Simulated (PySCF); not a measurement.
**Run report: CH7OSi2 (charge −1), geometry relaxation**

System: CH7OSi2, charge −1, SMILES C[SiH]([O-])[SiH3].
Method: PBE0-D3(BJ)/def2-SVPD geometry optimisation, gas phase (PySCF 2.14.0).

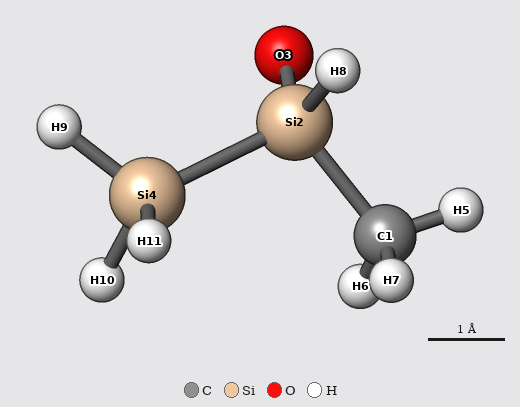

The input geometry (ball-and-stick view, seen at a tilt; atoms are numbered from 1 in the order of the input). Bond lengths as drawn: C–H 1.09 Å, C–Si 1.92 Å, H–Si 1.48 to 1.51 Å, O–Si 1.54 Å and Si–Si 2.31 Å.

### Input
```
{"job": {"xc": "PBE0", "basis": "def2-SVPD", "d3": "d3bj", "grid": 2, "kind": "geom"}, "charge": -1, "multiplicity": 1}
C     -1.318142     0.945197    -0.474316
Si     0.215557     0.720306     0.665288
O     -0.031487     0.938849     2.165699
Si     1.024742    -1.358116     0.063622
H     -1.732387     1.946741    -0.364099
H     -2.107245     0.242058    -0.208640
H     -1.091082     0.797882    -1.530308
H      1.196908     1.677211     0.021357
H      2.163984    -1.868492     0.857656
H      0.106465    -2.521031     0.111241
H      1.572687    -1.520605    -1.307501
```

The first line tells a small driver script what to run in PySCF; the rest is the geometry in Å.

Run as:
```bash
OMP_NUM_THREADS=1 python <driver script> task.json out
```

### Log
```
step   0  E = -695.96008593  max force = 0.048917
step   1  E = -695.96650484  max force = 0.008112
step   2  E = -695.96662588  max force = 0.002751
step   3  E = -695.96665386  max force = 0.000288
step   4  E = -695.96666556  max force = 0.001002
step   5  E = -695.96669343  max force = 0.001796
step   6  E = -695.96671464  max force = 0.001405
step   7  E = -695.96673223  max force = 0.000469
step   8  E = -695.96674216  max force = 0.000390
optimisation converged
```

### Trajectory as extended XYZ (Å, eV, eV/Å), 9 frames, from step=0 to step=8
```
11
Properties=species:S:1:pos:R:3:forces:R:3 step=0 energy=-18938.03855
C    -1.3181    0.9452   -0.4743    0.2729  -0.2004   0.1533
Si    0.2156    0.7203    0.6653   -0.4342   0.6999  -2.0315
O    -0.0315    0.9388    2.1657   -0.3478   0.1450   2.5154
Si    1.0247   -1.3581    0.0636    0.3291  -0.5753  -0.1723
H    -1.7324    1.9467   -0.3641   -0.0877   0.4396   0.1215
H    -2.1073    0.2421   -0.2086   -0.2932  -0.3024   0.1507
H    -1.0911    0.7979   -1.5303    0.1806  -0.0716  -0.4561
H     1.1969    1.6772    0.0214    0.3338   0.0676  -0.2397
H     2.1640   -1.8685    0.8577    0.4349  -0.0512   0.4273
H     0.1065   -2.5210    0.1112   -0.5251  -0.2931   0.1130
H     1.5727   -1.5206   -1.3075    0.1367   0.1419  -0.5818
11
Properties=species:S:1:pos:R:3:forces:R:3 step=1 energy=-18938.21322
C    -1.2923    0.9183   -0.5104   -0.0848   0.0448  -0.0170
Si    0.2077    0.7527    0.6676    0.1472   0.0348  -0.4171
O    -0.0460    0.9505    2.2115   -0.0776   0.0534   0.3416
Si    1.0734   -1.3999    0.0781    0.0000  -0.1040  -0.0625
H    -1.7245    1.9300   -0.4220    0.0135  -0.0196   0.0039
H    -2.0829    0.1969   -0.2484    0.0148  -0.0041   0.0213
H    -1.0174    0.7570   -1.5671    0.0548  -0.0011   0.0289
H     1.2544    1.6592   -0.0093   -0.0738  -0.0323   0.0581
H     2.2426   -1.8776    0.9075   -0.0244   0.0137  -0.0216
H     0.0628   -2.5252    0.1785    0.0499   0.0244   0.0081
H     1.5758   -1.5103   -1.3521   -0.0197  -0.0099   0.0564
11
Properties=species:S:1:pos:R:3:forces:R:3 step=2 energy=-18938.21651
C    -1.2927    0.9217   -0.5106   -0.0525   0.0150  -0.0038
Si    0.2078    0.7546    0.6649    0.0418   0.0160  -0.1415
O    -0.0503    0.9533    2.2135   -0.0233   0.0097   0.1158
Si    1.0725   -1.4042    0.0746   -0.0078  -0.0282  -0.0160
H    -1.7255    1.9324   -0.4217    0.0074  -0.0068   0.0016
H    -2.0805    0.1973   -0.2489    0.0104  -0.0005   0.0026
H    -1.0078    0.7612   -1.5644    0.0239  -0.0031   0.0069
H     1.2459    1.6647   -0.0066   -0.0078  -0.0046   0.0231
H     2.2438   -1.8756    0.9011    0.0043   0.0077  -0.0013
H     0.0697   -2.5316    0.1847    0.0086   0.0020   0.0099
H     1.5708   -1.5221   -1.3528   -0.0050  -0.0073   0.0028
11
Properties=species:S:1:pos:R:3:forces:R:3 step=3 energy=-18938.21727
C    -1.2939    0.9243   -0.5117   -0.0049   0.0048   0.0021
Si    0.2074    0.7559    0.6630   -0.0127   0.0007   0.0116
O    -0.0524    0.9512    2.2151    0.0039  -0.0108  -0.0148
Si    1.0714   -1.4065    0.0722   -0.0038   0.0042   0.0031
H    -1.7274    1.9341   -0.4218    0.0000   0.0008  -0.0016
H    -2.0793    0.1969   -0.2526    0.0039  -0.0015  -0.0030
H    -1.0009    0.7654   -1.5635    0.0019  -0.0009  -0.0013
H     1.2443    1.6685   -0.0019    0.0106   0.0045   0.0038
H     2.2477   -1.8699    0.8958    0.0077   0.0065  -0.0006
H     0.0733   -2.5358    0.1952   -0.0033  -0.0019   0.0086
H     1.5635   -1.5325   -1.3560   -0.0034  -0.0064  -0.0079
11
Properties=species:S:1:pos:R:3:forces:R:3 step=4 energy=-18938.21759
C    -1.2941    0.9264   -0.5131    0.0159   0.0030   0.0019
Si    0.2066    0.7557    0.6623   -0.0219  -0.0044   0.0515
O    -0.0536    0.9465    2.2158    0.0083  -0.0141  -0.0483
Si    1.0705   -1.4075    0.0713   -0.0013   0.0121   0.0067
H    -1.7285    1.9355   -0.4220   -0.0033   0.0018  -0.0019
H    -2.0783    0.1967   -0.2573   -0.0012  -0.0017  -0.0034
H    -0.9966    0.7699   -1.5640   -0.0058   0.0006  -0.0030
H     1.2443    1.6702    0.0021    0.0111   0.0047  -0.0020
H     2.2527   -1.8631    0.8909    0.0066   0.0051  -0.0023
H     0.0757   -2.5380    0.2069   -0.0038  -0.0015   0.0074
H     1.5550   -1.5406   -1.3590   -0.0045  -0.0055  -0.0067
11
Properties=species:S:1:pos:R:3:forces:R:3 step=5 energy=-18938.21835
C    -1.2933    0.9332   -0.5178    0.0484  -0.0026  -0.0014
Si    0.2035    0.7535    0.6613   -0.0245  -0.0122   0.0924
O    -0.0582    0.9290    2.2172    0.0077  -0.0119  -0.0803
Si    1.0680   -1.4099    0.0697    0.0031   0.0213   0.0102
H    -1.7308    1.9403   -0.4221   -0.0081   0.0024   0.0001
H    -2.0752    0.1973   -0.2741   -0.0111  -0.0001  -0.0026
H    -0.9847    0.7855   -1.5670   -0.0176   0.0035  -0.0047
H     1.2446    1.6735    0.0143    0.0073   0.0019  -0.0100
H     2.2709   -1.8404    0.8729    0.0034  -0.0001  -0.0062
H     0.0842   -2.5441    0.2472   -0.0019  -0.0003   0.0044
H     1.5246   -1.5662   -1.3679   -0.0067  -0.0019  -0.0020
11
Properties=species:S:1:pos:R:3:forces:R:3 step=6 energy=-18938.21893
C    -1.2910    0.9395   -0.5226    0.0488  -0.0077  -0.0054
Si    0.2005    0.7500    0.6616   -0.0130  -0.0124   0.0723
O    -0.0643    0.9117    2.2180   -0.0004  -0.0029  -0.0601
Si    1.0661   -1.4118    0.0696    0.0048   0.0177   0.0083
H    -1.7312    1.9449   -0.4215   -0.0074   0.0026   0.0033
H    -2.0729    0.1998   -0.2909   -0.0132   0.0019  -0.0005
H    -0.9752    0.8013   -1.5709   -0.0180   0.0043  -0.0040
H     1.2449    1.6742    0.0252    0.0029  -0.0015  -0.0095
H     2.2901   -1.8196    0.8529    0.0014  -0.0041  -0.0074
H     0.0942   -2.5490    0.2877    0.0008   0.0002   0.0025
H     1.4925   -1.5892   -1.3751   -0.0069   0.0018   0.0008
11
Properties=species:S:1:pos:R:3:forces:R:3 step=7 energy=-18938.21941
C    -1.2874    0.9452   -0.5273    0.0241  -0.0103  -0.0089
Si    0.1976    0.7455    0.6630    0.0031  -0.0064   0.0181
O    -0.0729    0.8968    2.2183   -0.0099   0.0079  -0.0119
Si    1.0649   -1.4136    0.0709    0.0042   0.0056   0.0034
H    -1.7291    1.9494   -0.4199   -0.0020   0.0017   0.0057
H    -2.0717    0.2041   -0.3069   -0.0078   0.0034   0.0020
H    -0.9681    0.8164   -1.5757   -0.0099   0.0034  -0.0013
H     1.2455    1.6723    0.0348    0.0000  -0.0041  -0.0033
H     2.3102   -1.8021    0.8302    0.0005  -0.0057  -0.0062
H     0.1059   -2.5536    0.3274    0.0031  -0.0004   0.0012
H     1.4587   -1.6086   -1.3809   -0.0053   0.0049   0.0012
11
Properties=species:S:1:pos:R:3:forces:R:3 step=8 energy=-18938.21968
C    -1.2844    0.9476   -0.5298   -0.0016  -0.0081  -0.0090
Si    0.1961    0.7425    0.6648    0.0107  -0.0004  -0.0191
O    -0.0805    0.8917    2.2185   -0.0123   0.0122   0.0200
Si    1.0646   -1.4147    0.0727    0.0017  -0.0047  -0.0008
H    -1.7252    1.9520   -0.4183    0.0028   0.0006   0.0052
H    -2.0718    0.2080   -0.3147   -0.0005   0.0027   0.0032
H    -0.9654    0.8238   -1.5789   -0.0012   0.0015   0.0010
H     1.2468    1.6690    0.0399    0.0000  -0.0041   0.0025
H     2.3228   -1.7956    0.8143    0.0005  -0.0040  -0.0038
H     0.1137   -2.5567    0.3492    0.0034  -0.0012   0.0007
H     1.4370   -1.6158   -1.3838   -0.0035   0.0057   0.0001
```

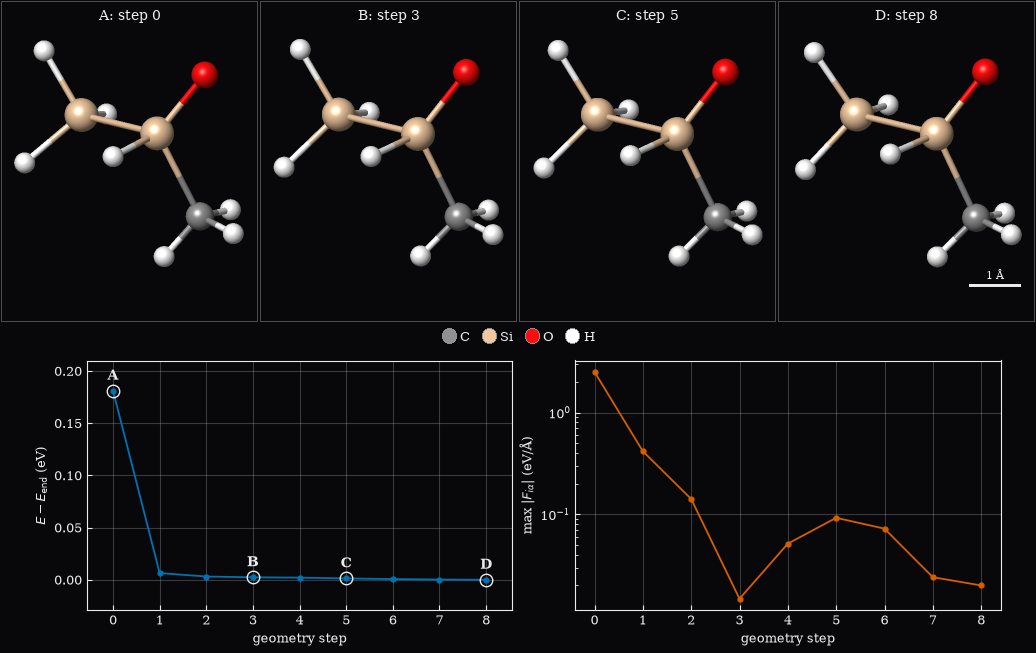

Frames of the relaxation (ball-and-stick view, seen at a tilt) above the curves, on which the letters mark them (steps are counted from 0).

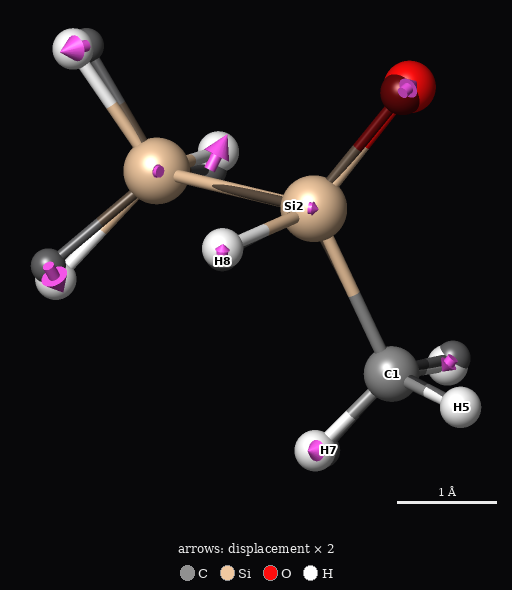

Start (faint) and end (solid) with the displacements as pink arrows, magnified 2 times (ball-and-stick view, seen at a tilt). The two geometries are laid on each other by the best rigid fit. Over 8 geometry steps the energy falls by 0.181 eV. Largest force component: 2.5 eV/Å at the start, 0.02 eV/Å at the end. H10 moves most after the best rigid fit: 0.20 Å. By element the largest moves are H 0.20 Å, O 0.12 Å, Si 0.05 Å, C 0.04 Å. Among the contacts that change: Si2–Si4 2.310 → 2.400 Å, Si2–O3 1.536 → 1.585 Å, Si4–H11 1.485 → 1.517 Å, Si4–H10 1.483 → 1.512 Å. Among the angles that change: Si2–Si4–H10 118.7° → 114.0°, H9–Si4–H11 100.0° → 103.5°, H10–Si4–H11 99.9° → 103.3°. (Atoms are counted from 1 in the order of the input.)

### Results in brief

| quantity | value |
| --- | --- |
| outcome | converged |
| total energy | −695.966742 hartree |
| point group | C1 |
| hardware | 1 CPU thread, shared host |
| wall time | 2 min |
| peak memory | 0.59 GiB |

Hardware: one thread of Arm Neoverse N1. The machine was shared with other jobs.
